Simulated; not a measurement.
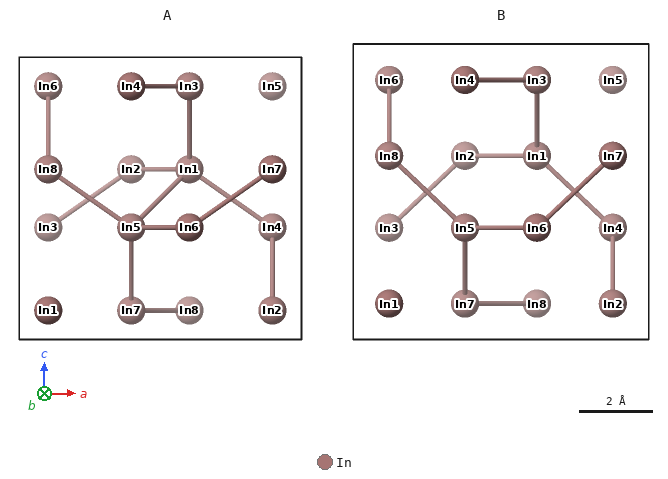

Two geometries of a crystal of In (built on the Si_206 type) (coarse preliminary run), drawn at one scale. One is the start of a relaxation, the other its converged end. The picture is a ball-and-stick view of the conventional cell (2 times the calculation's cell), seen along the b axis. Lengths and directions refer to the drawn axes.

These are results of DFT PBE, scalar-relativistic, plane waves, PAW, not measurements. Set-up: plane-wave cutoff 420 eV; k-point mesh 4 × 4 × 4; occupations gaussian; smearing width 0.1 eV; no spin polarisation; cell and atoms relaxed; force threshold 0.04 eV/Å; at most 70 steps.

Which of the two is the end point?

Structure B is the relaxed one. Case: Si type (Ia-3, No. 206). Over 3 accepted moves (4 points after the start) the energy falls by 122 meV per atom. Largest force component: 0.44 eV/Å at the start, 0.007 eV/Å at the end. The pressure goes from 6.59 to −0.01 GPa. At 1 point the geometry stayed and the basis and grid were re-selected for the new cell (energy shift of 0.7 meV per atom at most each time). The largest moves relative to the cell, 0.26 Å, are those of 8 atoms (In1, In2, In3, In4 and others). In1 goes along [1 1 1]. Cell: a = b = c 7.756 → 8.122 Å (+4.7 %). Volume +14.8 %. Among the contacts that change: In1–In5 2.768 → 3.423 Å, In1–In2 2.784 → 2.872 Å. The space group stays Ia-3 (No. 206).

Time and hardware: the PBE cell relaxation behind this (8 atoms in its input) took 44 s (wall time) on one thread (processor not recorded). The program was a development build.
